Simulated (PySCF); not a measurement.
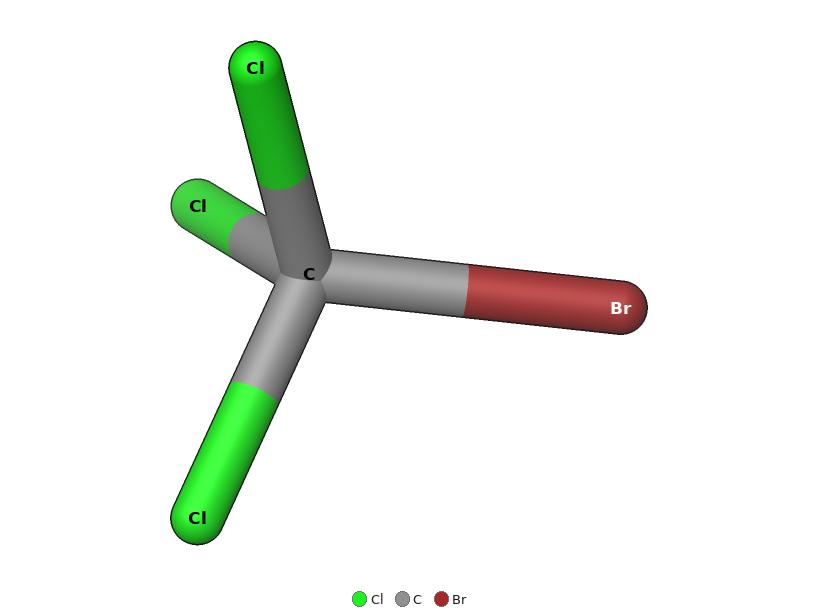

The computed structure is the end point of a GFN2-xTB optimisation. No frequency run is at hand to confirm it as a minimum. Method: CAM-B3LYP/def2-SVPD, gas phase (PySCF 2.14.0). Excitations: vertical, linear response.

What does the calculation give?

The species is CBrCl₃ (`ClC(Cl)(Cl)Br`).
- dipole moment: 0.12 D
- HOMO energy (Kohn–Sham orbital): −10.07 eV
- LUMO energy (Kohn–Sham orbital): −1.01 eV
- HOMO–LUMO gap: 9.07 eV
- mean static polarisability: 76.0 bohr³
- lowest vertical singlet excitation: 5.15 eV
- its oscillator strength: 0.002
- brightest of the 8 lowest singlets: 6.77 eV
- its oscillator strength: 0.08

The geometry is semi-empirical. Around Br such bond lengths and angles can be off by a tenth of an ångström or more and by several degrees, and values that hang on the shape move with them.

The TDDFT CAM-B3LYP/def2-SVPD run behind this (5 atoms in its input) needed 17 s (wall time) on one thread (processor not recorded).
